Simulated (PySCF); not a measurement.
# Geometry relaxation, with input and output: SiCl₄ (charge −1)

System: SiCl₄, charge −1, multiplicity 2.
Method: PBE0-D3(BJ)/ma-def2-SVP geometry optimisation, gas phase (PySCF 2.14.0).

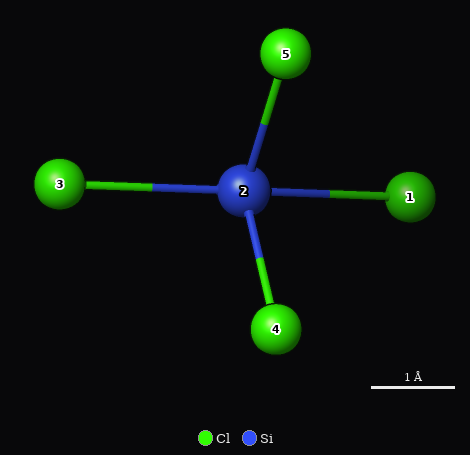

The structure as given in the input (ball-and-stick view, seen at a tilt; atoms are numbered from 1 in the order of the input). Bond lengths as drawn: Cl–Si 2.07 to 2.30 Å.

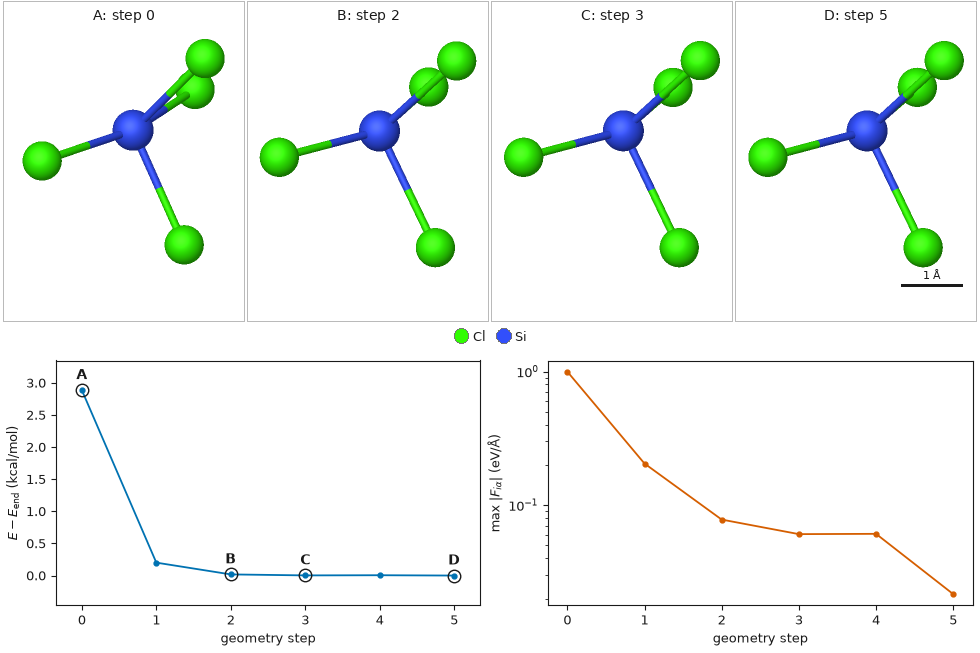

Frames of the relaxation (ball-and-stick view, seen at a tilt) above the curves, on which the letters mark them (steps are counted from 0).

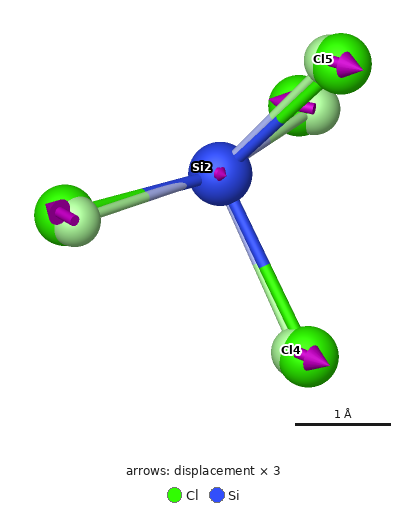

Start (faint) and end (solid) with the displacements as pink arrows, magnified 3 times (ball-and-stick view, seen at a tilt). The two geometries are laid on each other by the best rigid fit. The energy falls by 2.89 kcal/mol in 5 geometry steps. Largest force component: 1 eV/Å at the start, 0.022 eV/Å at the end. The largest moves after the best rigid fit, 0.17 Å, are those of Cl1 and Cl3. Largest moves by element: Cl 0.17 Å, Si 0.04 Å. Among the contacts that change: Si2–Cl4 2.068 → 2.135 Å, Si2–Cl3 2.296 → 2.276 Å, Cl1–Si2 2.291 → 2.281 Å. Among the angles that change: Cl1–Si2–Cl3 165.6° → 155.2°, Cl4–Si2–Cl5 107.3° → 103.1°, Cl1–Si2–Cl4 94.2° → 97.6°. (Atoms are counted from 1 in the order of the input.)

These pictures come from the run below.

## Input file
```
{"job": {"xc": "PBE0", "basis": "ma-def2-SVP", "d3": "d3bj", "grid": 1, "kind": "geom"}, "charge": -1, "multiplicity": 2}
Cl    -0.802377    -1.907312    -1.154629
Si    -0.288134     0.117364    -0.214375
Cl    -0.224707     2.323123     0.419359
Cl    -0.329193    -0.600419     1.724857
Cl     1.682870     0.080049    -0.841988
```

The first line tells a small driver script what to run in PySCF; the rest is the geometry in Å.

Run as:
```bash
OMP_NUM_THREADS=1 python <driver script> task.json out
```

## Output
```
step   0  E = -2129.16686683  max force = 0.019408
step   1  E = -2129.17114596  max force = 0.003983
step   2  E = -2129.17143831  max force = 0.001517
step   3  E = -2129.17146277  max force = 0.001180
step   4  E = -2129.17145850  max force = 0.001186
step   5  E = -2129.17146669  max force = 0.000420
optimisation converged
```

## Trajectory as extended XYZ (Å, eV, eV/Å), 6 frames, from step=0 to step=5
```
5
Properties=species:S:1:pos:R:3:forces:R:3 step=0 energy=-57937.58151
Cl   -0.8024   -1.9073   -1.1546   -0.1834   0.1435  -0.1059
Si   -0.2881    0.1174   -0.2144   -0.6491   0.2746  -0.4442
Cl   -0.2247    2.3231    0.4194   -0.2050  -0.0416  -0.1499
Cl   -0.3292   -0.6004    1.7249    0.0395  -0.3553   0.9755
Cl    1.6829    0.0800   -0.8420    0.9980  -0.0211  -0.2755
5
Properties=species:S:1:pos:R:3:forces:R:3 step=1 energy=-57937.69796
Cl   -0.8857   -1.8393   -1.2073   -0.0522   0.0382  -0.0282
Si   -0.2806    0.1118   -0.2098    0.2048  -0.0495   0.1505
Cl   -0.3229    2.3120    0.3553   -0.0745   0.0173  -0.0503
Cl   -0.2506   -0.6345    1.7980   -0.0016   0.0032  -0.0846
Cl    1.7780    0.0629   -0.8026   -0.0765  -0.0091   0.0126
5
Properties=species:S:1:pos:R:3:forces:R:3 step=2 energy=-57937.70591
Cl   -0.9088   -1.8216   -1.2445    0.0255   0.0382   0.0375
Si   -0.2496    0.1015   -0.1882   -0.0780  -0.0146  -0.0588
Cl   -0.4059    2.3165    0.3240    0.0146  -0.0096  -0.0016
Cl   -0.1996   -0.6546    1.8042   -0.0008  -0.0201   0.0346
Cl    1.8021    0.0676   -0.7683    0.0387   0.0062  -0.0117
5
Properties=species:S:1:pos:R:3:forces:R:3 step=3 energy=-57937.70658
Cl   -0.8967   -1.8257   -1.2202   -0.0070  -0.0433  -0.0191
Si   -0.2563    0.0965   -0.1937   -0.0053   0.0607   0.0142
Cl   -0.4028    2.3182    0.3116    0.0023  -0.0125  -0.0016
Cl   -0.2066   -0.6476    1.8066    0.0048  -0.0013   0.0067
Cl    1.7984    0.0698   -0.7759    0.0051  -0.0036  -0.0002
5
Properties=species:S:1:pos:R:3:forces:R:3 step=4 energy=-57937.70646
Cl   -0.8807   -1.8475   -1.2050   -0.0032   0.0066  -0.0049
Si   -0.2589    0.1011   -0.1940    0.0164  -0.0610  -0.0034
Cl   -0.4123    2.3142    0.2948   -0.0050   0.0302   0.0071
Cl   -0.2067   -0.6354    1.8106    0.0037   0.0180  -0.0056
Cl    1.7968    0.0766   -0.7778   -0.0119   0.0062   0.0068
5
Properties=species:S:1:pos:R:3:forces:R:3 step=5 energy=-57937.70668
Cl   -0.8815   -1.8486   -1.2074    0.0021   0.0089   0.0038
Si   -0.2583    0.0979   -0.1939    0.0079  -0.0216   0.0004
Cl   -0.4163    2.3160    0.2933   -0.0039   0.0049  -0.0020
Cl   -0.2030   -0.6328    1.8119   -0.0015   0.0046  -0.0021
Cl    1.7973    0.0765   -0.7754   -0.0046   0.0032  -0.0001
```

## Summary

| quantity | value |
| --- | --- |
| outcome | converged |
| total energy | −2129.171467 hartree |
| ⟨S²⟩ | 0.754 |
| point group | C2v |
| hardware | 1 CPU thread, shared host |
| wall time | 69 s |
| peak memory | 0.47 GiB |

Hardware used: one thread of Arm Neoverse N1. The machine was shared with other jobs.
